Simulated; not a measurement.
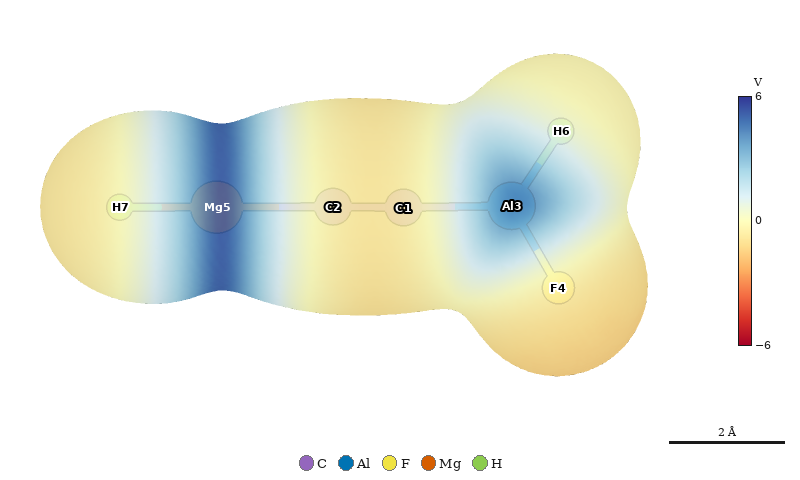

Figure. C₂H₂AlFMg (SMILES [F][AlH][C]#[C][MgH]). The electrostatic potential painted on the density surface at 0.002 e/bohr³, seen at a tilt; the colour scale runs from red (negative) to blue (positive).

Geometry: B3LYP/6-31G*.

Theory: isolated molecule in a Gaussian basis; Kohn-Sham density functional theory, functional PBE0.

| atom | x (Å) | y (Å) | z (Å) |
| --- | --- | --- | --- |
| C | -1.1627 | -0.6002 | -0.8205 |
| C | -0.6089 | -1.0811 | 0.1732 |
| Al | -1.9831 | 0.1807 | -2.3386 |
| F | -3.1500 | -0.6819 | -3.1428 |
| Mg | 0.2863 | -1.9011 | 1.8097 |
| H | -1.6322 | 1.6109 | -2.9004 |
| H | 1.0361 | -2.5803 | 3.1756 |

Question: Describe the electrostatic potential map.

Answer: The most negative region (about −1.4 V, or −32 kcal/mol for a unit charge) lies over F4, the most positive (about +5.1 V, or +118 kcal/mol for a unit charge) over Mg5.

Time and hardware: the run behind this (7 atoms in its input) took 16 s of wall time on one thread of AMD EPYC (Zen 3). The host was shared, so the time is rough. The program was a development build.
